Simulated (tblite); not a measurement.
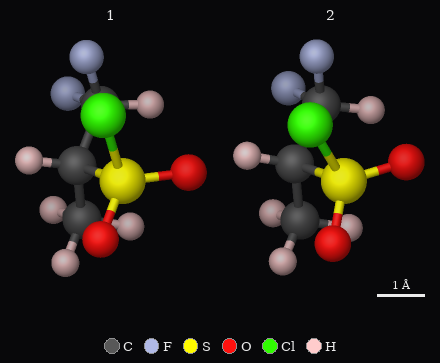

Two geometries of C3H5ClF2O2S, drawn at one scale. One is the start of a relaxation, the other its converged end. A ball-and-stick model, seen from a free direction.

The calculation used GFN2-xTB geometry optimisation, gas phase in tblite. 

> Which of the two is the end point?

Structure 2 is the relaxed one. The energy falls by 4.29 kcal/mol in 74 geometry steps. The atom that moves furthest after the best rigid fit is the Cl atom (0.35 Å). By element the largest moves are Cl 0.35 Å, O 0.33 Å, F 0.22 Å, H 0.15 Å, C 0.07 Å, S 0.03 Å. Near-neighbour distances that change, for instance: C–S 1.774 → 1.829 Å, Cl–S 2.050 → 2.017 Å, O–S 1.458 → 1.426 Å, C–H 1.106 → 1.089 Å. Bond angles that change, for instance: C–S–Cl 109.4° → 104.3°, C–C–S 110.2° → 105.7°, C–C–H 110.1° → 113.3°.
